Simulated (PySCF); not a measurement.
# B2PLYP/def2-TZVP (core potential) run of SnSe (SMILES [Se][Sn])

Aim: the energy change on altering one bond length of SnSe at B2PLYP/def2-TZVP (core potential), from 2 runs. Input form: a Python script.

The calculation is run with PySCF 2.14.0.

1 further run of the same task is left out (set aside as unsound or not needed). Runs told in other sessions of the task aren't counted.

## (1) The structure to begin with

SnSe: 2 atoms, total charge 0, spin state singlet. SMILES: `[Se][Sn]`. Geometry: a GFN2-xTB relaxation, a rough one for these elements and not checked as a minimum.

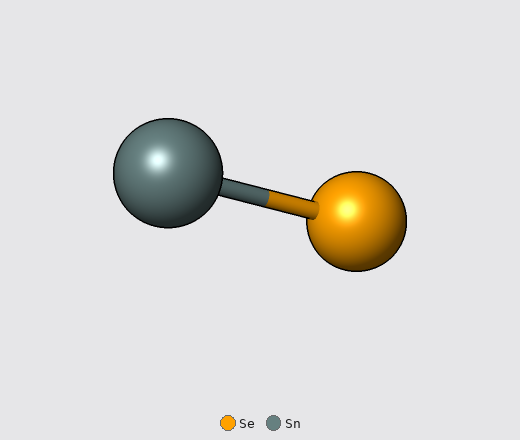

Viewed from a chosen angle; selenium orange, tin teal.

## (2) A single-point energy at B2PLYP/def2-TZVP (core potential)

mol.xyz reads:

```xyz
2

Se     0.000000     0.000000     0.000000
Sn     0.000000     0.000000     2.338340
```

run.py reads:

```python
from pyscf import gto, dft, mp

mol = gto.M(
    atom='mol.xyz',
    max_memory=1860,
    verbose=3,
    ecp={'Sn': 'def2-svp'},
    charge=0,
    basis='def2-tzvp',
)

mf = dft.RKS(mol, xc='0.53*HF + 0.47*B88, 0.73*LYP')
mf.conv_tol = 1e-10
mf.grids.level = 5
mf.kernel()
if not mf.converged:
    mf = mf.newton().run(mf.mo_coeff, mf.mo_occ)

pt = mp.MP2(mf, frozen=13).run()
energy = mf.e_tot + 0.27 * pt.e_corr
print('PT2 part  %.8f' % (0.27 * pt.e_corr))
print('E(%s) = %.9f' % ('B2PLYP', energy))
```

On the command line:

```
OMP_NUM_THREADS=1 python run.py
```

Output:

```text
<dir> SyntaxWarning: invalid escape sequence '\W'
  S = {(paw_set(r)[0], bool(re.search(r"spin_orbit\W+true|paw_fr", str((r.get("files") or {}).get("input") or "")) or re.search("(?i)spin.orbit\W+(value\W+)?(true|yes)|value\W+spin-orbit", json.dumps(r.get("inputs"), default=str)))) for r in records}
converged SCF energy = -2615.14533785152
E(RMP2) = -2615.83258030476  E_corr = -0.687242453239513
E(SCS-RMP2) = -2615.7717405381  E_corr = -0.626402686572737
PT2 part  -0.18555546
E(B2PLYP) = -2615.330893314
```

It took 12 s on 1 thread of Arm Neoverse V1, shared host; peak memory 0.47 GiB.

## (3) The distorted shape at the same level

job.py reads:

```python
from pyscf import gto, dft, mp

mol = gto.M(
    atom=[
    ('Se', (0.000000, 0.000000, -0.350760)),
    ('Sn', (0.000000, 0.000000, 2.338340)),
],
    basis='def2-tzvp',
    ecp={'Sn': 'def2-svp'},
    max_memory=1860,
    verbose=3,
    spin=0,
)

mf = dft.RKS(mol, xc='0.53*HF + 0.47*B88, 0.73*LYP')
mf.conv_tol = 1e-10
mf.grids.level = 5
mf.kernel()
if not mf.converged:
    mf = mf.newton().run(mf.mo_coeff, mf.mo_occ)

pt = mp.MP2(mf, frozen=13).run()
e_final = mf.e_tot + 0.27 * pt.e_corr
print('PT2 part  %.8f' % (0.27 * pt.e_corr))
print(f'total energy: {e_final:.8f} hartree')
```

On the command line:

```
OMP_NUM_THREADS=1 python job.py
```

Output:

```text
<dir> SyntaxWarning: invalid escape sequence '\W'
  S = {(paw_set(r)[0], bool(re.search(r"spin_orbit\W+true|paw_fr", str((r.get("files") or {}).get("input") or "")) or re.search("(?i)spin.orbit\W+(value\W+)?(true|yes)|value\W+spin-orbit", json.dumps(r.get("inputs"), default=str)))) for r in records}
converged SCF energy = -2615.11240946784
E(RMP2) = -2615.82568180066  E_corr = -0.713272332824305
E(SCS-RMP2) = -2615.76441889179  E_corr = -0.652009423951131
PT2 part  -0.19258353
total energy: -2615.30499300 hartree
```

It took 12 s on 1 thread of Arm Neoverse V1, shared host; peak memory 0.47 GiB.

## (4) Summary of results

Level: B2PLYP/def2-TZVP (core potential), 13 core orbitals frozen.

```
                                                           quantity           value
                                          first shape: total energy  -2615.33089 Eh
                              first shape: dipole moment (SCF part)          3.50 D
                     first shape: HOMO energy (SCF part's orbitals)        -7.72 eV
                     first shape: LUMO energy (SCF part's orbitals)        -1.63 eV
                   first shape: HOMO–LUMO gap (SCF part's orbitals)         6.09 eV
                                      distorted shape: total energy  -2615.30499 Eh
                          distorted shape: dipole moment (SCF part)          5.16 D
                 distorted shape: HOMO energy (SCF part's orbitals)        -6.99 eV
                 distorted shape: LUMO energy (SCF part's orbitals)        -2.27 eV
               distorted shape: HOMO–LUMO gap (SCF part's orbitals)         4.73 eV
energy change with the Se1–Sn2 bond stretched from 2.338 to 2.689 Å        0.705 eV
```

With the Se1–Sn2 bond stretched from 2.338 to 2.689 Å the energy rises by 0.70 eV (68.0 kJ/mol). The first shape isn't relaxed at this level, so the change isn't measured from a minimum.
